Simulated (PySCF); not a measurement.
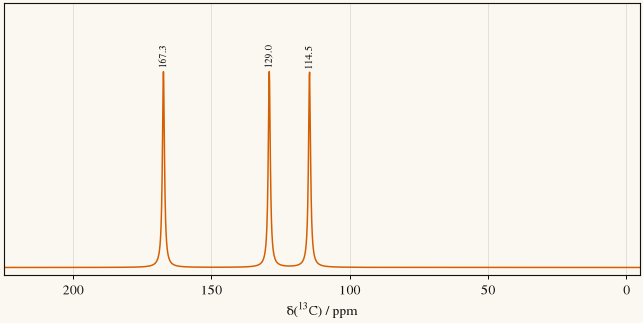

GIAO shifts, PBE0/pcSseg-1 with PySCF 2.14.0, at a GFN2-xTB geometry (no frequency check), against TMS for ¹³C computed at the same level. Gas phase, fully decoupled, line heights follow the number of nuclei, widths are arbitrary (no quadrupolar broadening); values of one conformer, averaged over methyl-type rotors and exact or near symmetry.

**Which structure fits the spectrum?**
A. C₄H₄F₃N, SMILES C[C@H](C#N)C(F)(F)F
B. C₄H₂F₂O₂, SMILES O=C1OCC(F)=C1F
C. C₄H₄ClNO, SMILES Cc1ncc(Cl)o1
D. C₃F₂NO⁻, SMILES N#C/C(F)=C(/[O-])F

D. Its ¹³C signals: 167.3 (1 C), 129.0 (1 C), 114.5 (1 C) ppm.

Known limits of this run: the tight-binding geometry is rougher than a DFT one and adds to the error; an anion in a basis that has no diffuse functions.

Time and hardware: 4 timed runs behind this (PBE0/pcSseg-1 NMR shielding; inputs of 7 to 12 atoms) took 6.4 to 23 s of wall time each, on one thread of Arm Neoverse V1 or Arm Neoverse V2. The hosts were shared with other jobs, which can slow a run.
